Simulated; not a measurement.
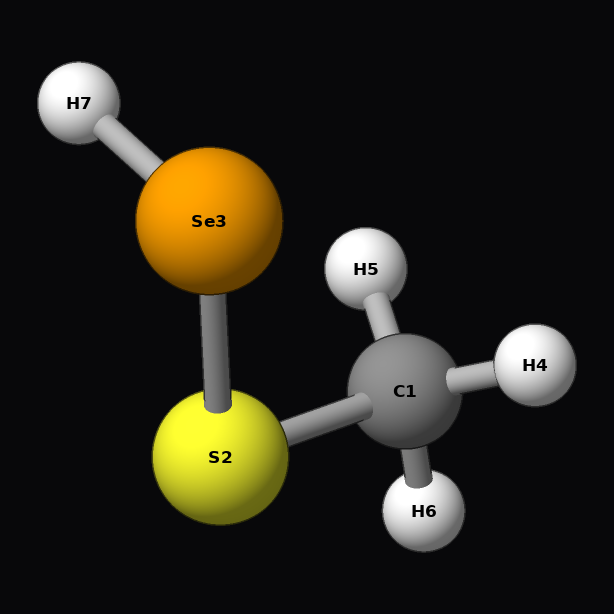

The questions are on Mulliken charges. The geometry was computed by an optimisation with PBE0-D4/def2-TZVP. No frequency run is at hand to confirm it as a minimum. Properties computed with RKS PBE0-D4/def2-TZVP.

> Which atom carries the highest charge (most positive or least negative)?

H4 (0.15 e).

> And the lowest?

C1 (−0.33 e).

List the Mulliken charges.

```json
{"atom": "C1", "value (e)": "−0.33"}
{"atom": "S2", "value (e)": "−0.11"}
{"atom": "Se3", "value (e)": "−0.12"}
{"atom": "H4", "value (e)": "0.15"}
{"atom": "H5", "value (e)": "0.14"}
{"atom": "H6", "value (e)": "0.14"}
{"atom": "H7", "value (e)": "0.13"}
```

Mulliken values depend strongly on the basis set and can even reverse the polarity of a bond.

The PBE0-D4/def2-TZVP relaxation behind this (7 atoms in its input) needed 25 s of wall time on 2 threads of Arm Neoverse V1. The host was shared, and the program was a development build.
